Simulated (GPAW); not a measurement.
# Run report: YNH2F2, excited-state calculation (part 1 of 2)

The run: excited-state calculation of YNH2F2. Method and program: DELTA-SCF (RPBE)/dzp, UKS, scalar-relativistic datasets (GPAW 26.7.0).

The geometry comes from this level: GFN2-xTB.

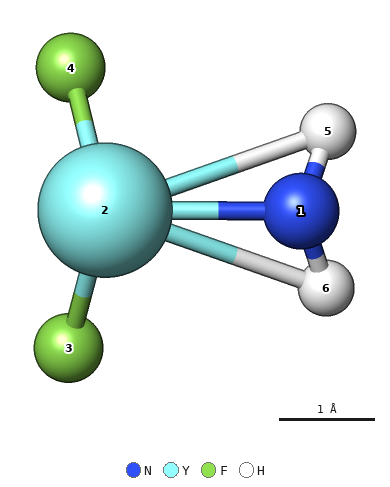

Figure 1. The input geometry (ball-and-stick view, seen on its broad side; atoms are numbered from 1 in the order of the input). Sticks mark near contacts. Bond lengths as drawn: F–Y 1.92 Å, H–N 1.03 Å, H–Y 2.58 to 2.59 Å and N–Y 2.07 Å.

**Input (run.py)**
```python
from ase.io import read
from gpaw import GPAW
from gpaw.directmin.tools import excite
from gpaw.mom import prepare_mom_calculation
from gpaw.utilities.adjust_cell import adjust_cell

# Atomic positions
atoms = read('F2H2NY.xyz')
adjust_cell(atoms, 4.5, h=0.18)

# GPAW settings
calc = GPAW(mode='lcao',
            basis='dzp',
            xc='RPBE',
            occupations={'name': 'fixed-uniform'},
            maxiter=100,
            nbands='nao',
            spinpol=True,
            h=0.18,
            symmetry='off',
            txt='-')
atoms.calc = calc
e0 = atoms.get_potential_energy()
calc.write('gs.gpw', mode='all')

# Excited determinants
gaps = {}
for name, spins in [('mixed', (0, 0)), ('triplet', (0, 1))]:
    calc = GPAW('gs.gpw', txt=f'{name}.txt')
    atoms = calc.get_atoms()
    f_sn = excite(calc, 0, 1, spin=spins)
    prepare_mom_calculation(calc, atoms, f_sn)
    gaps[name] = atoms.get_potential_energy() - e0
    print(f'{name:8} {gaps[name]:.3f} eV')
singlet = 2 * gaps['mixed'] - gaps['triplet']
print(f'Spin-purified singlet = {singlet:.3f} eV')
```

**File F2H2NY.xyz**
```
6

N      0.017510     1.070110    -0.469790
Y      0.603880    -0.916040    -0.482260
F     -1.134420    -1.712380    -0.321200
F      1.213060    -1.027720     1.333640
H      0.310820     1.487790     0.422830
H     -1.010850     1.098250    -0.483230
```

Machine: 1 thread of AMD EPYC (Zen 3), 189 GiB of memory available, shared host.

Command:
```bash
python run.py
```

**The program's output**
```
__  _  _
 | _ |_)|_||  |
 |__||  | ||/\| - 26.7.0

units:  Angstrom and eV
cores:  1
OpenMP: False

Versions:
  Python: 3.12.14
  ASE:    3.29.0
  Numpy:  2.5.5
  Scipy:  1.18.1
  Libxc:  7.0.0

Input parameters:
  mode=LCAO(),
  basis={'default': 'dzp'},
  h=0.18,
  maxiter=100,
  nbands='nao',
  occupations=Occupations(name='fixed-uniform'),
  spinpol=True,
  symmetry=Symmetry(point_group=False, time_reversal=False),
  xc=XC(name='RPBE')
         .---------------------------.
        /|                           |
       / |                           |
      /  |                           |
     /   |                           |
    /    |                           |
   /     |                           |
  /      |                           |
 *       |                           |
 |       |                           |
 |       |           F               |
 |       |       H  N                |
 |       |                           |
 |       |     F    Y                |
 |       .---------------------------.
 |      /                           /
 |     /                           /
 |    /                           /
 |   /                           /
 |  /                           /
 | /                           /
 |/                           /
 *---------------------------*

Atoms  # Å, Bohr magnetons
|   | symbol |        x |        y |        z |    initial magnetic moments |
|---|--------|----------|----------|----------|-----------------------------|
| 0 |      N | 5.738190 | 7.302405 | 4.865005 | ( 0.0000,  0.0000,  0.0000) |
| 1 |      Y | 6.324560 | 5.316255 | 4.852535 | ( 0.0000,  0.0000,  0.0000) |
| 2 |      F | 4.586260 | 4.519915 | 5.013595 | ( 0.0000,  0.0000,  0.0000) |
| 3 |      F | 6.933740 | 5.204575 | 6.668435 | ( 0.0000,  0.0000,  0.0000) |
| 4 |      H | 6.031500 | 7.720085 | 5.757625 | ( 0.0000,  0.0000,  0.0000) |
| 5 |      H | 4.709830 | 7.330545 | 4.851565 | ( 0.0000,  0.0000,  0.0000) |

Unit cell  # Å
| periodic |         x |         y |         z |   lengths |    angles |
|----------|-----------|-----------|-----------|-----------|-----------|
|       no | 11.520000 |  0.000000 |  0.000000 | 11.520000 | 90.000000 |
|       no |  0.000000 | 12.240000 |  0.000000 | 12.240000 | 90.000000 |
|       no |  0.000000 |  0.000000 | 11.520000 | 11.520000 | 90.000000 |

Number of symmetries: 1
Symmetry operations  # r_c * U_cc + t_c -> r_c
|   | kind |            matrix            |
|---|------|------------------------------|
| 0 |  E   |  1, 0, 0,  0, 1, 0,  0, 0, 1 |

BZ-sampling:
  Number of BZ points: 1
  Number of IBZ points: 1

  Monkhorst-Pack size: [1, 1, 1]
  Monkhorst-Pack shift: [0, 0, 0]

K-points  # in reciprocal-cell coordinates
|   |                                coordinates |     weight |
|---|--------------------------------------------|------------|
| 0 | (  0.00000000,   0.00000000,   0.00000000) | 1.00000000 |

basis functions: 78
Spin-components: 2 (collinear spins)
Bands:           78
Projectors:      27
Spin-degeneracy: 1
Datatype:        <class 'float'>

  Storage: CPU
  Wave functions: 97_344 bytes (97_344 per core)

Parallelization:
  kpt:    1
  domain: 1
  band:   1

Density:
  Valence electrons: 32.0
  Components: 2
  Grid points: [64 68 64]
  Charge: 0.0  # |e|

Potential:
  Grid points: [64 68 64]

species:
  N:
    name:    Nitrogen
    Z:       7.0
    valence: 5
    core:    2
    charge:  0.0  # [|e|]
    file:    N.RPBE.gz
    compensation charges:
      type: gauss
      rc: 0.18  # [Å]
      lmax: 2
    cutoffs:
      filter: 1.11  # [Å]
      core: 0.96  # [Å]
    projectors
    | kind |    occ | energy [eV] | rcut [Å] |
    |------|--------|-------------|----------|
    |   2s |  2.000 |     -18.658 |    0.603 |
    |   2p |  3.000 |      -7.050 |    0.529 |
    |    s |        |       8.553 |    0.603 |
    |    p |        |      20.161 |    0.529 |
    |    d |        |       0.000 |    0.577 |

    LCAO basis set for N:
      Name: dzp
      File: N.dzp.basis.gz
      Number of radial functions: 5
      Number of spherical harmonics: 13
        l=0, rc=4.8594 Bohr: 2s-sz confined orbital
        l=1, rc=6.0625 Bohr: 2p-sz confined orbital
        l=0, rc=2.6094 Bohr: 2s-dz split-valence wave
        l=1, rc=3.2656 Bohr: 2p-dz split-valence wave
        l=2, rc=6.0625 Bohr: d-type Gaussian polarization
      Number of RI-basis functions 0

  Y:
    name:    Yttrium
    Z:       39.0
    valence: 11
    core:    28
    charge:  0.0  # [|e|]
    file:    Y.RPBE.gz
    compensation charges:
      type: gauss
      rc: 0.40  # [Å]
      lmax: 2
    cutoffs:
      filter: 2.39  # [Å]
      core: 1.70  # [Å]
    projectors
    | kind |    occ | energy [eV] | rcut [Å] |
    |------|--------|-------------|----------|
    |   4s |  2.000 |     -47.999 |    1.328 |
    |   5s |  2.000 |      -4.056 |    1.328 |
    |   4p |  6.000 |     -27.950 |    1.318 |
    |   5p |  0.000 |      -1.450 |    1.318 |
    |   4d |  1.000 |      -2.487 |    1.286 |
    |    d |        |      24.724 |    1.286 |

    LCAO basis set for Y:
      Name: dzp
      File: Y.dzp.basis.gz
      Number of radial functions: 11
      Number of spherical harmonics: 29
        l=0, rc=4.0469 Bohr: 4s-sz confined orbital
        l=0, rc=10.5938 Bohr: 5s-sz confined orbital
        l=1, rc=4.7344 Bohr: 4p-sz confined orbital
        l=1, rc=13.8750 Bohr: 5p-sz confined orbital
        l=2, rc=8.9531 Bohr: 4d-sz confined orbital
        l=0, rc=2.3750 Bohr: 4s-dz split-valence wave
        l=0, rc=6.5469 Bohr: 5s-dz split-valence wave
        l=1, rc=2.8438 Bohr: 4p-dz split-valence wave
        l=1, rc=8.7031 Bohr: 5p-dz split-valence wave
        l=2, rc=5.2656 Bohr: 4d-dz split-valence wave
        l=1, rc=10.5938 Bohr: p-type Gaussian polarization
      Number of RI-basis functions 0

  F:
    name:    Fluorine
    Z:       9.0
    valence: 7
    core:    2
    charge:  0.0  # [|e|]
    file:    F.RPBE.gz
    compensation charges:
      type: gauss
      rc: 0.20  # [Å]
      lmax: 2
    cutoffs:
      filter: 1.14  # [Å]
      core: 0.74  # [Å]
    projectors
    | kind |    occ | energy [eV] | rcut [Å] |
    |------|--------|-------------|----------|
    |   2s |  2.000 |     -29.979 |    0.635 |
    |   2p |  5.000 |     -11.057 |    0.635 |
    |    s |        |      -2.768 |    0.635 |
    |    p |        |      16.154 |    0.635 |
    |    d |        |       0.000 |    0.635 |

    LCAO basis set for F:
      Name: dzp
      File: F.dzp.basis.gz
      Number of radial functions: 5
      Number of spherical harmonics: 13
        l=0, rc=3.8594 Bohr: 2s-sz confined orbital
        l=1, rc=4.8750 Bohr: 2p-sz confined orbital
        l=0, rc=2.0156 Bohr: 2s-dz split-valence wave
        l=1, rc=2.6094 Bohr: 2p-dz split-valence wave
        l=2, rc=4.8750 Bohr: d-type Gaussian polarization
      Number of RI-basis functions 0

  H:
    name:    Hydrogen
    Z:       1.0
    valence: 1
    core:    0
    charge:  0.0  # [|e|]
    file:    H.RPBE.gz
    compensation charges:
      type: gauss
      rc: 0.15  # [Å]
      lmax: 2
    cutoffs:
      filter: 0.85  # [Å]
      core: 0.53  # [Å]
    projectors
    | kind |    occ | energy [eV] | rcut [Å] |
    |------|--------|-------------|----------|
    |   1s |  1.000 |      -6.572 |    0.476 |
    |    s |        |      20.639 |    0.476 |
    |    p |        |       0.000 |    0.476 |

    LCAO basis set for H:
      Name: dzp
      File: H.dzp.basis.gz
      Number of radial functions: 3
      Number of spherical harmonics: 5
        l=0, rc=6.4219 Bohr: 1s-sz confined orbital
        l=0, rc=3.6094 Bohr: 1s-dz split-valence wave
        l=1, rc=6.4219 Bohr: p-type Gaussian polarization
      Number of RI-basis functions 0

Reference energy: -99040.265711  # eV

eigensolver:
  <gpaw.new.lcao.eigensolver.LCAOEigensolver object at 0x7fc497d88ec0>
density mixing:
  MSR1-Mixer
  Pratt-step length: 0.05
  Maximum mixing coefficient: 0.75
  Old densities: 10
  SVD Regularization: 0.005
  Good broyden scale: 1.0
  Trust region scale: 1.0
  Backstep threshold: 4.0
  History deletion threshold: 6.0
  Fourier metric: weight=20.0, sigma=0.015

occupation numbers:
  Fixed-uniform occupations:
  [[1. 1. 1. 1. 1. 1. 1. 1. 1. 1. 1. 1. 1. 1. 1. 1. 0. 0. 0. 0. 0. 0. 0. 0.
    0. 0. 0. 0. 0. 0. 0. 0. 0. 0. 0. 0. 0. 0. 0. 0. 0. 0. 0. 0. 0. 0. 0. 0.
    0. 0. 0. 0. 0. 0. 0. 0. 0. 0. 0. 0. 0. 0. 0. 0. 0. 0. 0. 0. 0. 0. 0. 0.
    0. 0. 0. 0. 0. 0.]
   [1. 1. 1. 1. 1. 1. 1. 1. 1. 1. 1. 1. 1. 1. 1. 1. 0. 0. 0. 0. 0. 0. 0. 0.
    0. 0. 0. 0. 0. 0. 0. 0. 0. 0. 0. 0. 0. 0. 0. 0. 0. 0. 0. 0. 0. 0. 0. 0.
    0. 0. 0. 0. 0. 0. 0. 0. 0. 0. 0. 0. 0. 0. 0. 0. 0. 0. 0. 0. 0. 0. 0. 0.
    0. 0. 0. 0. 0. 0.]]

FastPoissonSolver using
    Stencil: 6*3+1=19 point O(h^6) finite-difference Laplacian
    FFT axes: []
    FST axes: [np.int64(0), np.int64(2), np.int64(1)]

xc functional:
  name: RPBE with 2 nearest neighbor stencil
interpolation: tri-quintic # 5. degree polynomial

         .---------------------------.
        /|                           |
       / |                           |
      /  |                           |
     /   |                           |
    /    |                           |
   /     |                           |
  /      |                           |
 *       |                           |
 |       |                           |
 |       |           F               |
 |       |       H  N                |
 |       |                           |
 |       |     F    Y                |
 |       .---------------------------.
 |      /                           /
 |     /                           /
 |    /                           /
 |   /                           /
 |  /                           /
 | /                           /
 |/                           /
 *---------------------------*

Atoms  # Å, Bohr magnetons
|   | symbol |        x |        y |        z |    initial magnetic moments |
|---|--------|----------|----------|----------|-----------------------------|
| 0 |      N | 5.738190 | 7.302405 | 4.865005 | ( 0.0000,  0.0000,  0.0000) |
| 1 |      Y | 6.324560 | 5.316255 | 4.852535 | ( 0.0000,  0.0000,  0.0000) |
| 2 |      F | 4.586260 | 4.519915 | 5.013595 | ( 0.0000,  0.0000,  0.0000) |
| 3 |      F | 6.933740 | 5.204575 | 6.668435 | ( 0.0000,  0.0000,  0.0000) |
| 4 |      H | 6.031500 | 7.720085 | 5.757625 | ( 0.0000,  0.0000,  0.0000) |
| 5 |      H | 4.709830 | 7.330545 | 4.851565 | ( 0.0000,  0.0000,  0.0000) |

Unit cell  # Å
| periodic |         x |         y |         z |   lengths |    angles |
|----------|-----------|-----------|-----------|-----------|-----------|
|       no | 11.520000 |  0.000000 |  0.000000 | 11.520000 | 90.000000 |
|       no |  0.000000 | 12.240000 |  0.000000 | 12.240000 | 90.000000 |
|       no |  0.000000 |  0.000000 | 11.520000 | 11.520000 | 90.000000 |

Number of symmetries: 1
Symmetry operations  # r_c * U_cc + t_c -> r_c
|   | kind |            matrix            |
|---|------|------------------------------|
| 0 |  E   |  1, 0, 0,  0, 1, 0,  0, 0, 1 |

BZ-sampling:
  Number of BZ points: 1
  Number of IBZ points: 1

  Monkhorst-Pack size: [1, 1, 1]
  Monkhorst-Pack shift: [0, 0, 0]

K-points  # in reciprocal-cell coordinates
|   |                                coordinates |     weight |
|---|--------------------------------------------|------------|
| 0 | (  0.00000000,   0.00000000,   0.00000000) | 1.00000000 |
```

Timing: the GPAW run behind this (6 atoms in its input) took 5.1 min of wall time on one thread of AMD EPYC (Zen 3). The machine was shared with other jobs.
